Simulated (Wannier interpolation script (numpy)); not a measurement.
# Spin Hall conductance of a 1T HfS₂ monolayer

A single layer of HfS₂ in the 1T form, a = 3.650 Å in the plane, relaxed without spin–orbit coupling. Bands with spin–orbit coupling from PBE in Quantum ESPRESSO were turned into Wannier functions on 4 × 4 × 1 k-points and interpolated to 164 × 164 × 1 for the sum, with Fermi occupations at 300 K. The spin points along the normal z, the current along x and the field along y; exchanging x and y turns the sign.

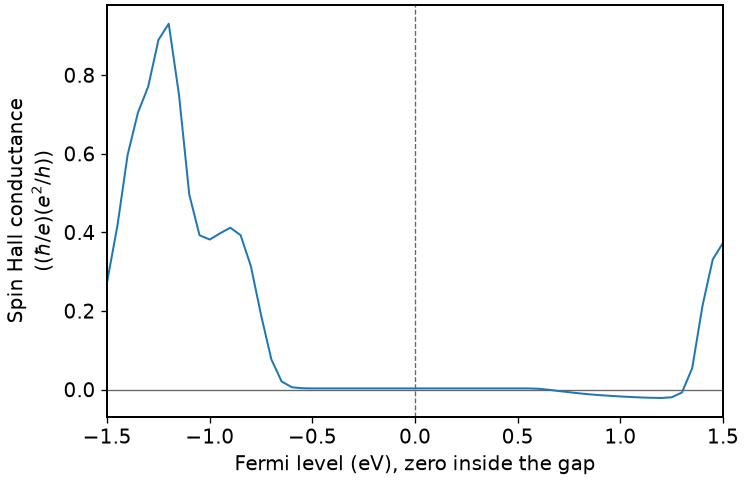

With the Fermi level in the gap the spin Hall conductance is practically zero. The curve lies farthest from zero at −1.20 eV, with 0.93 (ħ/e)(e²/h). Shifting the Fermi level leaves the bands as they are, which real doping does only roughly. This is the intrinsic part alone; skew scattering and side jump are left out.

Unless a measurement is named, the values are calculated.

Wall times in the study that this comes from, which may hold more runs than are used here (PBE, spin-orbit, HfS2, 3 atoms, cutoff 666.7 eV), on shared hosts:

| program | run | k-mesh | hardware | wall time |
| --- | --- | --- | --- | --- |
| Quantum ESPRESSO's pw.x | SCF | 7×7×1 | 4 MPI ranks of Arm Neoverse V2 | 19 s |
| Quantum ESPRESSO's pw.x | states at fixed density | 4×4×1 | 4 MPI ranks of Arm Neoverse V2 | 2.2 min |
| Wannier interpolation script | sums over meshes up to 164×164×1 | 4×4×1 | 4 threads of Arm Neoverse V2 | 3.5 s |

Each time is that of one step. Some steps read the files of earlier runs, which need not all be listed here.
